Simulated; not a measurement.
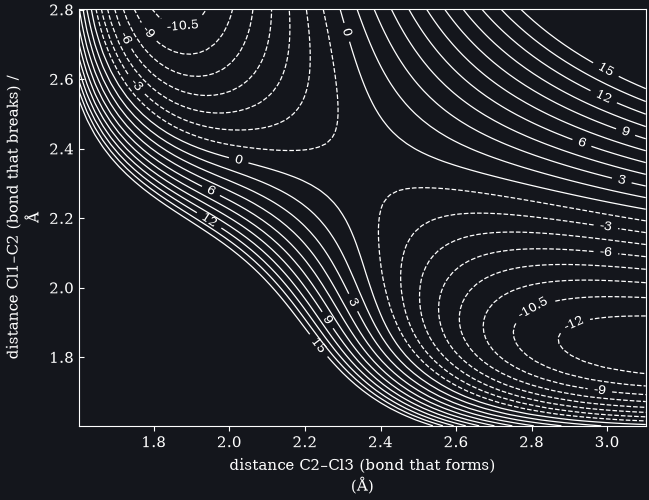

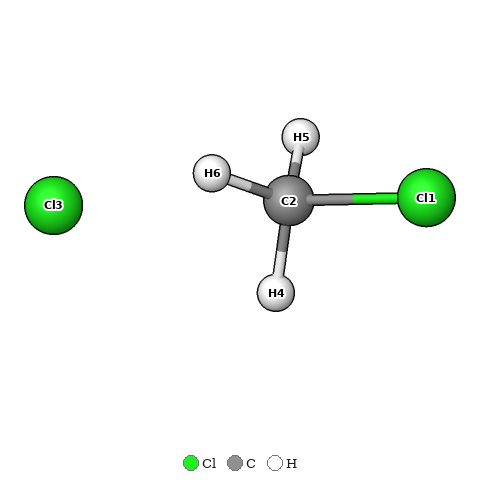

Energy landscape of the reacting system CH3Cl2 (fragments CH₃Cl + Cl where the first distance is long, Cl + CH₃Cl where the second is long), charge −1. The first coordinate is: distance C2–Cl3 (bond that forms); the second: distance Cl1–C2 (bond that breaks). Relaxed at each point: all other coordinates. The grid has 9 × 9 points. Points are written as (first, second). Energies: kcal/mol, counted from a guessed transition structure relaxed with its forming and breaking bonds held. The reference is spin-restricted, so regions where a bond is pulled apart into radicals lie too high. Level of theory: RKS BHLYP-D4/def2-SVPD.

Drawn: contour lines labelled in kcal/mol (none above 15). Between grid points the surface is interpolated. The second picture is the structure at the lowest point.

**What does the map say about the system?**

The lowest grid point is at (3.102 Å, 1.814 Å), −13 kcal/mol from a guessed transition structure relaxed with its forming and breaking bonds held. It lies in a valley that leaves the map towards separated partners. The highest grid point, (1.602 Å, 1.602 Å), lies 210 kcal/mol above the lowest. On the interpolated surface the lowest path from the side where the first distance is long, (3.102 Å, 1.814 Å), to the side where the second distance is long, (1.867 Å, 2.802 Å), has its top at about (2.35 Å, 2.34 Å), about 12 kcal/mol above the start and 10 kcal/mol above the end.

The whole map (81 points run) took 13 min on 1 thread of AMD EPYC 7R43 64-Core Processor (Zen 3) (shared host).
